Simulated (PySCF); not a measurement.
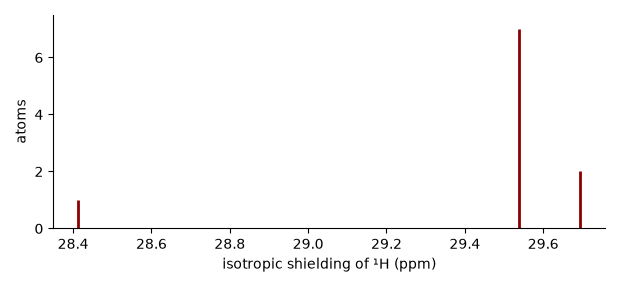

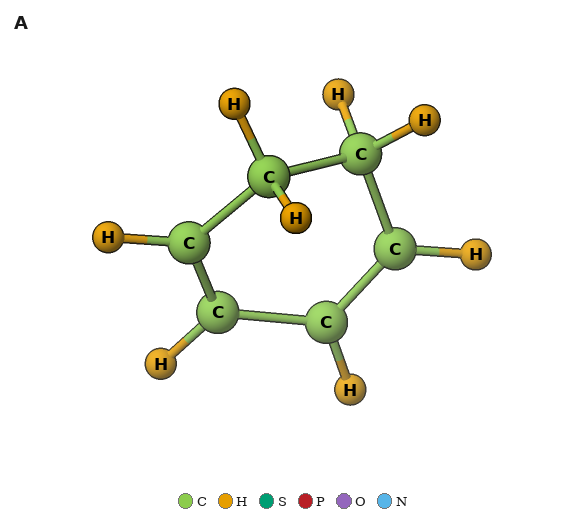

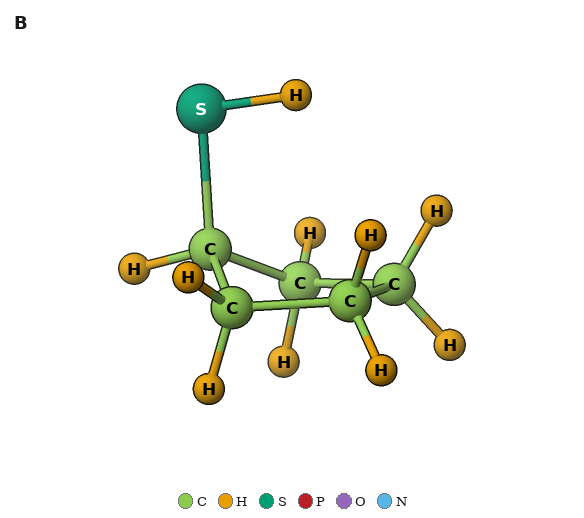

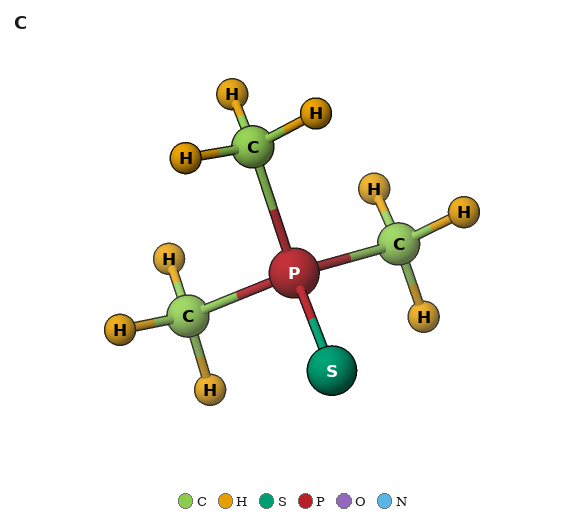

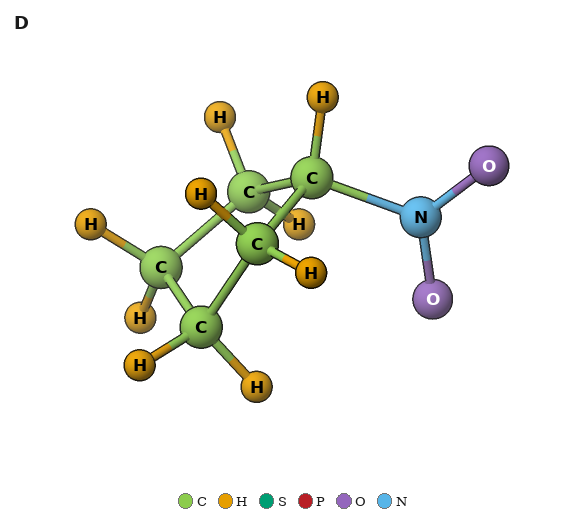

The sticks are computed shieldings of one of the molecules, for one fixed geometry (PBE0-D3(BJ)/def2-SVP) without averaging over rotations. Low shielding means a high chemical shift. Method: GIAO KT3/pcSseg-1 NMR shielding, non-relativistic, gas phase (PySCF 2.14.0).

> Match the spectrum to a structure.

B, `SC1CCCC1`. Its 10 H atoms give lines at 28.41, 29.54 (7 atoms), 29.69 (2 atoms) ppm.

Run times: 4 timed runs behind this (KT3/pcSseg-1 NMR shielding; inputs of 14 to 17 atoms) needed 19 to 37 s of wall time each, on one thread of Arm Neoverse V1. The hosts were shared with other jobs, which can slow a run.
